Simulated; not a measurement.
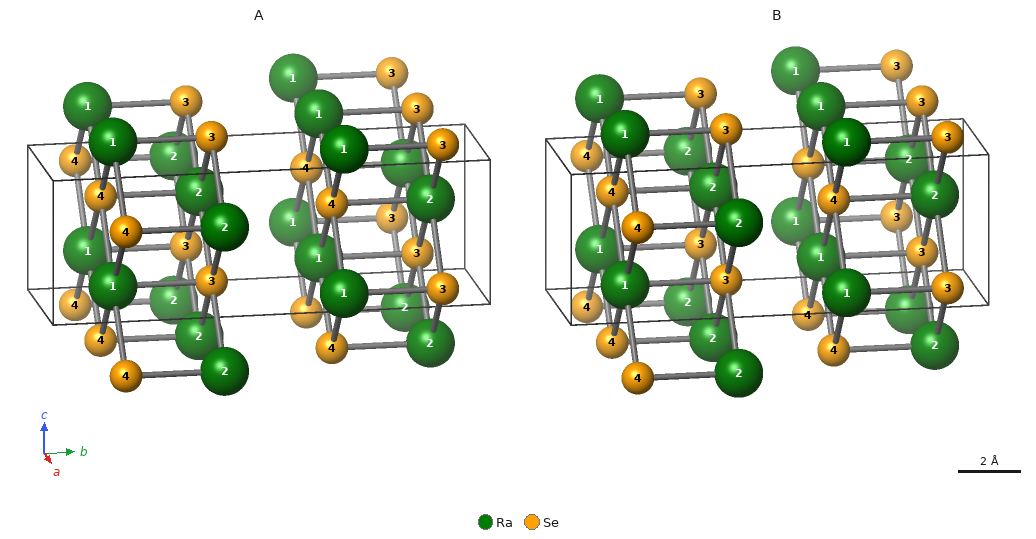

Two geometries of crystalline RaSe (built on the CrB type) (coarse preliminary run), drawn at one scale. One is the start of a relaxation, the other its converged end. The picture is a ball-and-stick view of the conventional cell (2 times the calculation's cell), seen slightly off an axis. Lengths and directions refer to the drawn axes.

Level of theory: DFT PBEsol, scalar-relativistic, plane waves, PAW. Set-up: plane-wave cutoff 600 eV; k-point mesh 4 × 4 × 4; occupations gaussian; smearing width 0.05 eV; no spin polarisation; cell relaxed at fixed volume; force threshold 0.04 eV/Å; at most 40 steps.

Which one is relaxed?

Structure B is the relaxed one. Case: volume 39.869 Å^3/atom. Over 3 accepted moves (4 points after the start) the energy falls by 13.8 meV per atom. The largest force component goes from 0.19 to 0.01 eV/Å. Pressure: −0.10 GPa at the start and −2.15 GPa at the end. The SCF was repeated once at an unchanged geometry on a basis and grid sized afresh for the cell, which shifted the energy by less than 0.05 meV per atom at most. The largest moves relative to the cell, 0.12 Å, are those of Se3 and Se4. Se4 goes along −b. Largest moves by element: Se 0.12 Å, Ra 0.11 Å. The drawn cell changes at constant volume: a 4.543 → 4.556 Å (+0.3 %), b 14.459 → 13.806 Å (−4.5 %), c 4.856 → 5.071 Å (+4.4 %). Among the contacts that change: Ra1–Se4 3.325 → 3.408 Å, Ra1–Se3 3.259 → 3.339 Å. Bond angles that change, for instance: Ra1–Se4–Ra1 93.8° → 96.1°, Se4–Ra1–Se4 93.8° → 96.1°, Ra1–Se4–Ra1 86.2° → 83.9°. The space group stays Cmcm (No. 63). The run took 15 s on 4 threads of Intel(R) Xeon(R) 6975P-C (Granite Rapids), on a shared host, peak memory 1.1 GiB.
